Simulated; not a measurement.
**Run report: AlNH4, geometry relaxation (part 1 of 2)**

- system: AlNH4
- method: RKS B3LYP/6-31G*

The input holds or restrains some coordinates. It belongs to a series of runs on one base structure; here: pulled along the bonds that form and break, towards end B. Figures and captions count atoms from 1; the log counts them from 0 in places.

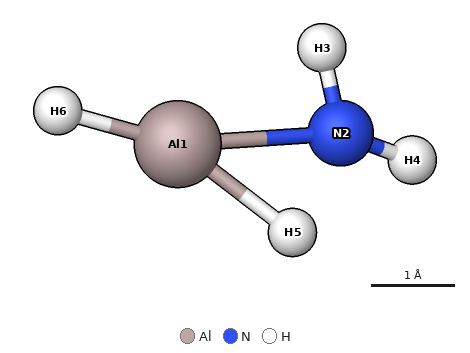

Figure 1. The input geometry (ball-and-stick view, seen at a tilt; atoms are numbered from 1 in the order of the input). Sticks mark near contacts.

### Input file
```yaml
crystal:
  periodic: [false, false, false]
  atoms:
    - { symbol: Al, position_ang: [0.0, 0.0, 0.0] }
    - { symbol: "N", position_ang: [1.379, 0.0, 1.6102] }
    - { symbol: H, position_ang: [0.502, -0.2713, 2.1402] }
    - { symbol: H, position_ang: [2.256, 0.2713, 2.1402] }
    - { symbol: H, position_ang: [1.7491, 0.0, 0.1958] }
    - { symbol: H, position_ang: [-1.351, 0.0, -0.78] }
basis:
  gaussian: { orbitals: "6-31G*" }
hamiltonian:
  xc: b3lyp
relax:
  f_tol: 0.15
  max_steps: 25
  restrain:
    - { distance: [1, 4], at: 1.06, k: 30.0 }
    - { distance: [0, 1], at: 3.12, k: 30.0 }
    - { distance: [0, 4], at: 2.76, k: 30.0 }
```

Run on 1 thread of Intel Xeon (Granite Rapids), 32 GiB of memory available, shared host.

Command:
```bash
dft run input.yaml --threads 1 --pin off --max-ram 2048MiB --backend cpu --events-out ev --progress --plain --runs-dir out
```

### What the program printed
```
The last accepted step is kept in [file] (removed where the run ends without a failure and the disk answers)
Engine: dft, x86_64-unknown-linux-gnu
Functional definition: B3LYP
  parameter a0 = 0.2
  parameter ax = 0.72
  parameter ac = 0.81
  exchange = (1 - a0 - ax)*slater_x + ax*b88_x + a0*exact_x
  correlation = (1 - ac)*vwn_rpa_c + ac*lyp_c
467 factors; integrals over basis functions are off by at most 7.0e-4 eV
mean field evaluation 1: about -8138.5856 eV, gradient 6.2e1 eV
mean field evaluation 2: about -8062.8095 eV, gradient 1.4e2 eV
mean field evaluation 4: about -8145.7149 eV, gradient 1.7e1 eV
mean field evaluation 8: about -8147.1165 eV, gradient 1.7e-1 eV
mean field evaluation 16: about -8147.1166 eV, gradient 3.6e-5 eV
mean field -8147.11659700 eV, -299.4010126256 hartree, gradient 3.6e-5 eV, S^2 0.000000; 0 other end points of the search recorded, 0 dependent functions left out
the calculation of the forces begins
reference -8147.11681991 eV, -299.4010208175 hartree; 12, 12 occupied and 30, 30 virtual orbitals, 467 factors
relax step   1: F+E_penalty+E_count = -8147.11659700 eV  Δ(F+E_penalty+E_count) = +0.000e0 eV  max|allowed force component| = 3.689e0 eV/Å  E_restraint = 32.42364865 eV  max|allowed force component, restraints' pulls added| = 4.564e1 eV/Å  Δτ_max = 0.0000 Å  (26 SCF iters, accepted)
  distance N 1 - H 4 = 1.4620 Å
  distance Al 0 - N 1 = 2.1200 Å
  distance Al 0 - H 4 = 1.7600 Å
these checks for a lower state are left out or cut short: starts, cluster_reference, orbital_swaps, neighbouring_geometries, increment
467 factors; integrals over basis functions are off by at most 5.6e-4 eV
mean field -8146.47355416 eV, -299.3773812373 hartree, gradient 1.8e-5 eV, S^2 0.000000; 0 other end points of the search recorded, 0 dependent functions left out
[... from here on the field's lines of each further geometry are left out, up to the last ...]
relax step   2: F+E_penalty+E_count = -8146.47355416 eV  Δ(F+E_penalty+E_count) = +6.430e-1 eV  max|allowed force component| = 4.728e0 eV/Å  E_restraint = 17.96009431 eV  max|allowed force component, restraints' pulls added| = 3.156e1 eV/Å  Δτ_max = 0.1950 Å  (32 SCF iters, accepted)
relax step   3: F+E_penalty+E_count = -8146.37341060 eV  Δ(F+E_penalty+E_count) = +1.001e-1 eV  max|allowed force component| = 8.710e0 eV/Å  E_restraint = 6.99799132 eV  max|allowed force component, restraints' pulls added| = 1.505e1 eV/Å  Δτ_max = 0.1948 Å  (28 SCF iters, accepted)
relax step   4: F+E_penalty+E_count = -8147.81038053 eV  Δ(F+E_penalty+E_count) = -1.437e0 eV  max|allowed force component| = 8.357e0 eV/Å  E_restraint = 1.29491190 eV  max|allowed force component, restraints' pulls added| = 8.357e0 eV/Å  Δτ_max = 0.1950 Å  (26 SCF iters, accepted)
relax step   5: F+E_penalty+E_count = -8149.42090361 eV  Δ(F+E_penalty+E_count) = -1.611e0 eV  max|allowed force component| = 4.335e0 eV/Å  E_restraint = 0.14180505 eV  max|allowed force component, restraints' pulls added| = 4.335e0 eV/Å  Δτ_max = 0.1950 Å  (27 SCF iters, accepted)
relax step   6: F+E_penalty+E_count = -8150.33386731 eV  Δ(F+E_penalty+E_count) = -9.130e-1 eV  max|allowed force component| = 1.372e0 eV/Å  E_restraint = 0.06553726 eV  max|allowed force component, restraints' pulls added| = 2.279e0 eV/Å  Δτ_max = 0.1941 Å  (26 SCF iters, accepted)
relax step   7: F+E_penalty+E_count = -8150.42484023 eV  Δ(F+E_penalty+E_count) = -9.097e-2 eV  max|allowed force component| = 1.097e0 eV/Å  E_restraint = 0.04597400 eV  max|allowed force component, restraints' pulls added| = 1.305e0 eV/Å  Δτ_max = 0.2000 Å  (25 SCF iters, accepted)
relax step   8: F+E_penalty+E_count = -8150.45495595 eV  Δ(F+E_penalty+E_count) = -3.012e-2 eV  max|allowed force component| = 7.083e-1 eV/Å  E_restraint = 0.03433214 eV  max|allowed force component, restraints' pulls added| = 6.198e-1 eV/Å  Δτ_max = 0.1411 Å  (24 SCF iters, accepted)
relax step   9: F+E_penalty+E_count = -8150.49673549 eV  Δ(F+E_penalty+E_count) = -4.178e-2 eV  max|allowed force component| = 6.054e-1 eV/Å  E_restraint = 0.02838631 eV  max|allowed force component, restraints' pulls added| = 6.594e-1 eV/Å  Δτ_max = 0.2000 Å  (24 SCF iters, accepted)
relax step  10: F+E_penalty+E_count = -8150.53945541 eV  Δ(F+E_penalty+E_count) = -4.272e-2 eV  max|allowed force component| = 6.125e-1 eV/Å  E_restraint = 0.01853063 eV  max|allowed force component, restraints' pulls added| = 3.705e-1 eV/Å  Δτ_max = 0.1948 Å  (24 SCF iters, accepted)
relax step  11: F+E_penalty+E_count = -8150.58225410 eV  Δ(F+E_penalty+E_count) = -4.280e-2 eV  max|allowed force component| = 6.222e-1 eV/Å  E_restraint = 0.01170115 eV  max|allowed force component, restraints' pulls added| = 2.716e-1 eV/Å  Δτ_max = 0.1950 Å  (24 SCF iters, accepted)
relax step  12: F+E_penalty+E_count = -8150.63829097 eV  Δ(F+E_penalty+E_count) = -5.604e-2 eV  max|allowed force component| = 6.957e-1 eV/Å  E_restraint = 0.00730396 eV  max|allowed force component, restraints' pulls added| = 3.289e-1 eV/Å  Δτ_max = 0.2000 Å  (25 SCF iters, accepted)
relax step  13: F+E_penalty+E_count = -8150.68567567 eV  Δ(F+E_penalty+E_count) = -4.738e-2 eV  max|allowed force component| = 1.015e0 eV/Å  E_restraint = 0.00711123 eV  max|allowed force component, restraints' pulls added| = 1.015e0 eV/Å  Δτ_max = 0.1953 Å  (25 SCF iters, accepted)
relax step  14: F+E_penalty+E_count = -8150.77964270 eV  Δ(F+E_penalty+E_count) = -9.397e-2 eV  max|allowed force component| = 8.817e-1 eV/Å  E_restraint = 0.00981427 eV  max|allowed force component, restraints' pulls added| = 4.316e-1 eV/Å  Δτ_max = 0.2000 Å  (25 SCF iters, accepted)
relax step  15: F+E_penalty+E_count = -8150.83296930 eV  Δ(F+E_penalty+E_count) = -5.333e-2 eV  max|allowed force component| = 9.210e-1 eV/Å  E_restraint = 0.01151668 eV  max|allowed force component, restraints' pulls added| = 1.904e-1 eV/Å  Δτ_max = 0.2000 Å  (24 SCF iters, accepted)
relax step  16: F+E_penalty+E_count = -8150.86916464 eV  Δ(F+E_penalty+E_count) = -3.620e-2 eV  max|allowed force component| = 9.606e-1 eV/Å  E_restraint = 0.01583401 eV  max|allowed force component, restraints' pulls added| = 1.274e-1 eV/Å  Δτ_max = 0.1986 Å  (23 SCF iters, accepted)
relax step  17: F+E_penalty+E_count = -8150.85097764 eV  Δ(F+E_penalty+E_count) = +1.819e-2 eV  max|allowed force component| = 1.141e0 eV/Å  E_restraint = 0.01889683 eV  max|allowed force component, restraints' pulls added| = 9.217e-1 eV/Å  Δτ_max = 0.1966 Å  (25 SCF iters, rejected (line search))
relax step  18: F+E_penalty+E_count = -8150.87821901 eV  Δ(F+E_penalty+E_count) = -9.054e-3 eV  max|allowed force component| = 8.293e-1 eV/Å  E_restraint = 0.01439792 eV  max|allowed force component, restraints' pulls added| = 2.083e-1 eV/Å  Δτ_max = 0.0965 Å  (23 SCF iters, accepted)
relax step  19: F+E_penalty+E_count = -8150.88939957 eV  Δ(F+E_penalty+E_count) = -1.118e-2 eV  max|allowed force component| = 8.742e-1 eV/Å  E_restraint = 0.01464374 eV  max|allowed force component, restraints' pulls added| = 1.672e-1 eV/Å  Δτ_max = 0.0991 Å  (24 SCF iters, accepted)
relax step  20: F+E_penalty+E_count = -8150.90017687 eV  Δ(F+E_penalty+E_count) = -1.078e-2 eV  max|allowed force component| = 1.005e0 eV/Å  E_restraint = 0.01265092 eV  max|allowed force component, restraints' pulls added| = 4.315e-1 eV/Å  Δτ_max = 0.1465 Å  (24 SCF iters, accepted)
relax step  21: F+E_penalty+E_count = -8150.90371291 eV  Δ(F+E_penalty+E_count) = -3.536e-3 eV  max|allowed force component| = 1.044e0 eV/Å  E_restraint = 0.01011606 eV  max|allowed force component, restraints' pulls added| = 8.271e-1 eV/Å  Δτ_max = 0.1948 Å  (25 SCF iters, accepted)
relax step  22: F+E_penalty+E_count = -8150.94635070 eV  Δ(F+E_penalty+E_count) = -4.264e-2 eV  max|allowed force component| = 7.972e-1 eV/Å  E_restraint = 0.01415351 eV  max|allowed force component, restraints' pulls added| = 4.567e-2 eV/Å  Δτ_max = 0.2000 Å  (24 SCF iters, accepted)
relax step  23: F+E_penalty+E_count = -8150.93669839 eV  Δ(F+E_penalty+E_count) = +9.652e-3 eV  max|allowed force component| = 6.925e-1 eV/Å  E_restraint = 0.00950043 eV  max|allowed force component, restraints' pulls added| = 2.550e-1 eV/Å  Δτ_max = 0.1780 Å  (24 SCF iters, rejected (line search))
the calculation of the forces begins
reference -8150.94697926 eV, -299.5417765774 hartree; 12, 12 occupied and 30, 30 virtual orbitals, 467 factors
relax step  24: F+E_penalty+E_count = -8150.94677004 eV  Δ(F+E_penalty+E_count) = -4.193e-4 eV  max|allowed force component| = 7.735e-1 eV/Å  E_restraint = 0.01102328 eV  max|allowed force component, restraints' pulls added| = 1.176e-1 eV/Å  Δτ_max = 0.0871 Å  (25 SCF iters, accepted)
  distance N 1 - H 4 = 1.0405 Å
  distance Al 0 - N 1 = 3.1044 Å
  distance Al 0 - H 4 = 2.7705 Å
```

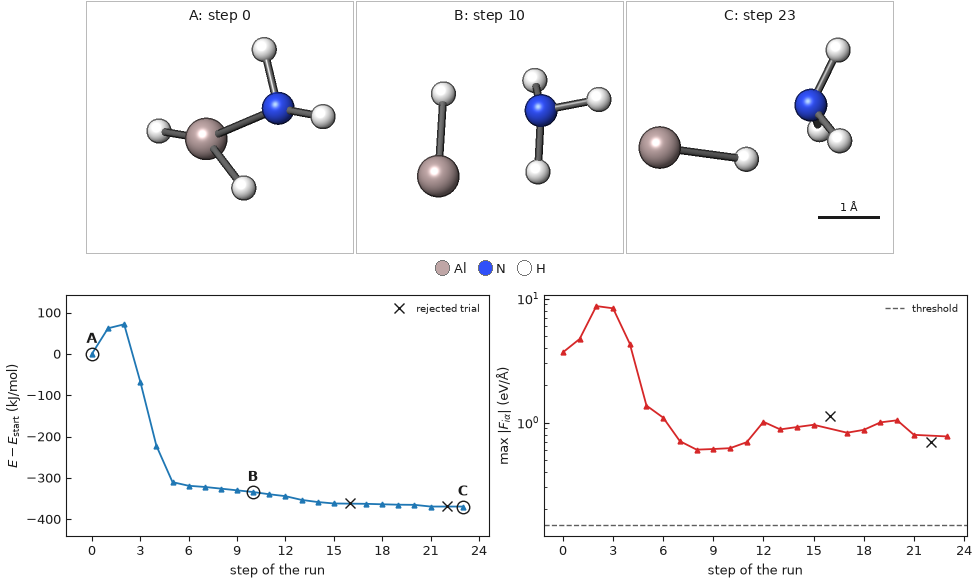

Figure 2. Frames of the restrained relaxation (ball-and-stick view, seen at a tilt) above the curves, on which the letters mark them (the first geometry is step 0 here and step 1 in the log).

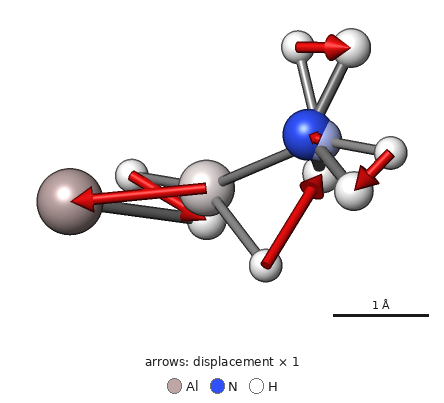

Figure 3. Start (faint) and end (solid) with the displacements as red arrows, at true length (ball-and-stick view, seen at a tilt). The two geometries are laid on each other by the best rigid fit. Al1 moves most after the best rigid fit: 1.44 Å. Largest moves by element: Al 1.44 Å, H 1.34 Å, N 0.13 Å. Distances before and after: Al1–H5 1.760 → 2.771 Å, Al1–N2 2.120 → 3.104 Å, N2–H5 1.462 → 1.041 Å, Al1–H6 1.560 → 1.697 Å. New bonds form: N2–H5 (1.46 → 1.04 Å). Bonds break: Al1–H5 (1.76 → 2.77 Å), Al1–N2 (2.12 → 3.10 Å). Among the angles that change: H3–N2–H4 120.0° → 107.9°. The energy falls by 369.6 kJ/mol in 23 geometry steps. Largest force component: 3.7 eV/Å at the start, 0.77 eV/Å at the end. The line search rejected the trial steps at points 16, 22 (counted from 0) and went back. (Atoms are counted from 1 in the order of the input.)

```
467 factors; integrals over basis functions are off by at most 7.1e-4 eV
mean field -8150.94677004 eV, -299.5417688887 hartree, gradient 5.1e-6 eV, S^2 0.000000; 1 other end points of the search recorded, 0 dependent functions left out
the calculation of the forces begins
reference -8150.94697926 eV, -299.5417765774 hartree; 12, 12 occupied and 30, 30 virtual orbitals, 467 factors
Total energy: -8150.94697926 eV, -299.5417765774 hartree
Atom 0 at    -0.329906    -1.071620    -0.876516 Å, force     0.114577    -0.005205     0.188409 eV/Å
Atom 1 at     1.278703    -0.139236     1.609492 Å, force    -0.526497     0.386083    -0.773494 eV/Å
Atom 2 at     0.884871    -0.021958     2.542080 Å, force     0.033114    -0.006376    -0.073417 eV/Å
Atom 3 at     2.280401     0.039286     1.668062 Å, force    -0.092632    -0.000814    -0.019275 eV/Å
Atom 4 at     0.854711     0.588587     0.998636 Å, force     0.448313    -0.330593     0.674429 eV/Å
Atom 5 at    -0.433680     0.604941    -0.635354 Å, force     0.023125    -0.043095     0.003348 eV/Å
Dipole moment:     0.198745     0.354654     0.332044 e Å
```

Cost: the B3LYP/6-31G* relaxation behind this (6 atoms in its input) took 16 s of wall time on one thread of Intel Xeon 6975P-C (Granite Rapids). The machine was shared with other jobs. The program was a development build.
